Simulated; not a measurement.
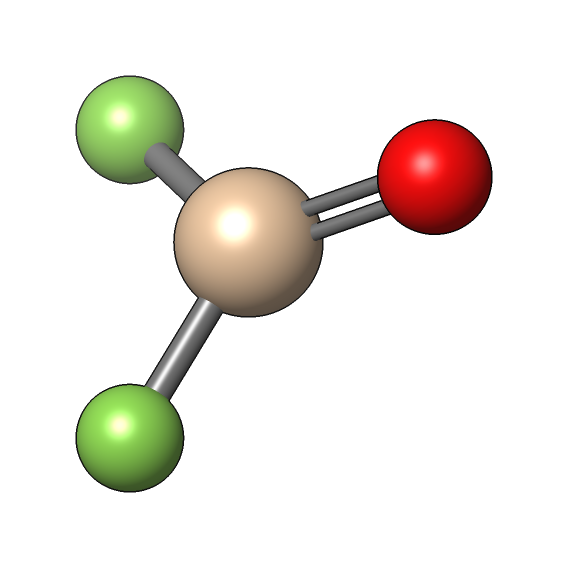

Ball-and-stick drawing of a structure. Multiple sticks mark multiple bonds (one Kekulé form). Colours: oxygen red, silicon light orange, fluorine green.

The computed structure is the end point of a PBE0-D4/def2-TZVP optimisation. No frequency run is at hand to confirm it as a minimum.

Identify the structure.

The molecule is SiOF₂. SMILES: `O=[Si](F)F`. The point group is C2v. All atoms lie on one plane. Coordination: 1 Si trigonal planar.

More results for the same structure follow; atom numbers are the same in all pictures, views and colours differ.

### Geometry

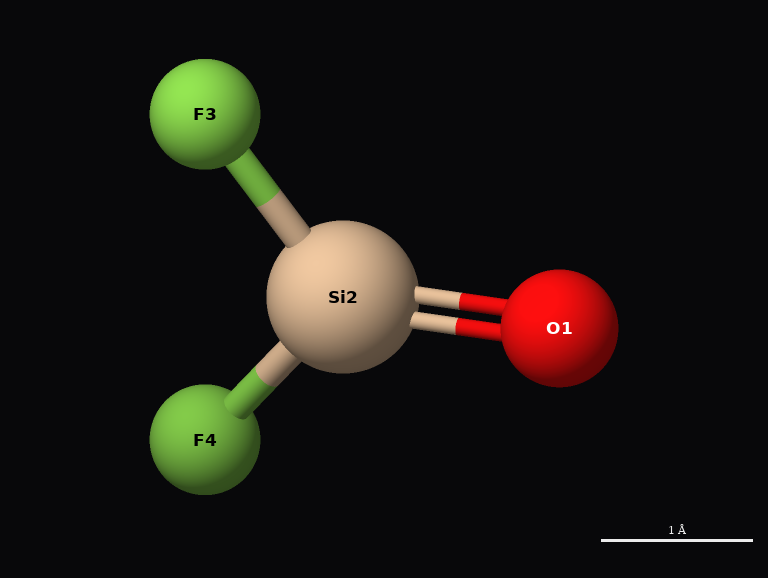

The atoms are numbered. No frequency run is at hand to confirm it as a minimum.

Give these bond angles: O1–Si2–F3, F3–Si2–F4.

```tsv
angle	degrees
O1–Si2–F3	127.7
F3–Si2–F4	104.7
```

### Electronic properties

No frequency run is at hand to confirm it as a minimum. Method: RKS PBE0-D4/def2-TZVPP.

Give the HOMO energy (Kohn–Sham orbital) at this level.

−9.38 eV.

Estimate the HOMO–LUMO gap.

7.34 eV.

### Dipole moment

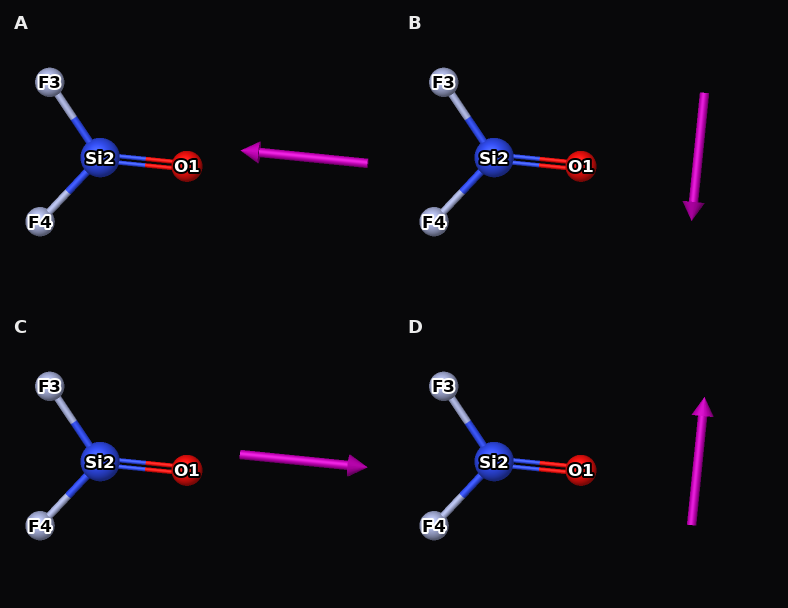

The same molecule four times, each with an arrow. No frequency run is at hand to confirm it as a minimum. Method: RKS PBE0-D4/def2-TZVP.

Which arrow points along the dipole moment, from the negative to the positive end?

A. The dipole moment is 2.36 D; it points from the side of O1 to the side of F3, F4 (the outermost atoms at the two ends).

### Charges

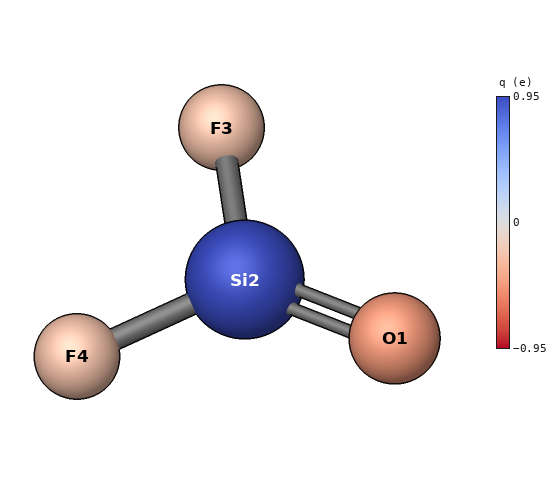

Atoms are coloured by their Mulliken charges. No frequency run is at hand to confirm it as a minimum. Properties computed with RKS PBE0-D4/def2-TZVP.

Give the Mulliken charges atom by atom.

```csv
atom,value (e)
O1,−0.46
Si2,0.95
F3,−0.24
F4,−0.24
```

Mulliken values depend strongly on the basis set and can even reverse the polarity of a bond.

Wall times with 4 atoms in the input: PBE0-D4/def2-TZVPP, 1.3 s; PBE0-D4/def2-TZVP relaxation, 11 s. They ran on 2 threads of Arm Neoverse V1. Launch command: `dft run in.yaml --threads 2 --pin off --events-out ev --progress --plain --max-ram 4352MiB`. Each time covers all that its run computed. The hosts were shared, and the program was a development build.
